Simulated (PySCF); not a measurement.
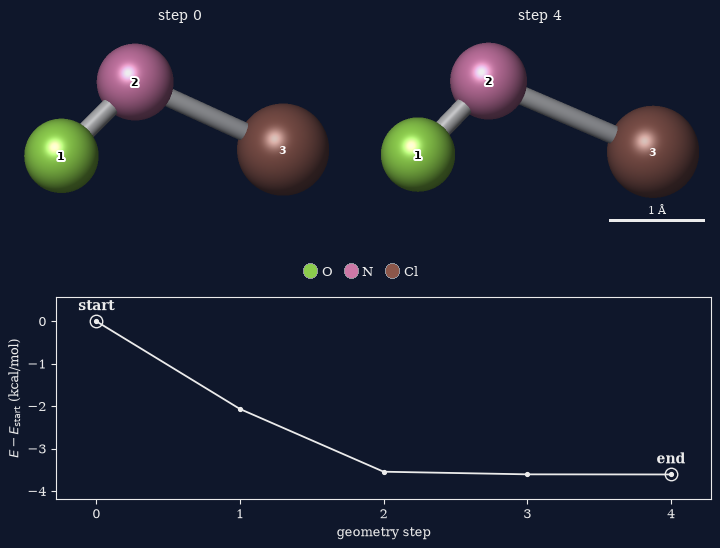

First and last geometry of a relaxation of NOCl, with the history of the run. A ball-and-stick model, seen at a tilt.

The start comes from GFN2-xTB. Its atoms were then displaced at random by about 0.01 Å.

These are results of PySCF 2.14.0, density-fitted response routines, PBE0-D3(BJ)/def2-SVP geometry optimisation, gas phase, not measurements. 

**What do the curves and the structures tell?**

It converged. Over 4 geometry steps the energy falls by 3.61 kcal/mol. The atom that moves furthest after the best rigid fit is Cl3 (0.11 Å). Largest moves by element: Cl 0.11 Å, N 0.07 Å, O 0.04 Å. Among the contacts that change: N2–Cl3 1.778 → 1.961 Å, O1–N2 1.159 → 1.130 Å.

Cost: the PBE0-D3(BJ)/def2-SVP geometry optimisation behind this (3 atoms in its input) took 2.2 s of wall time on one thread of Arm Neoverse V2, with a peak memory of 0.26 GiB. The host was shared with other jobs.
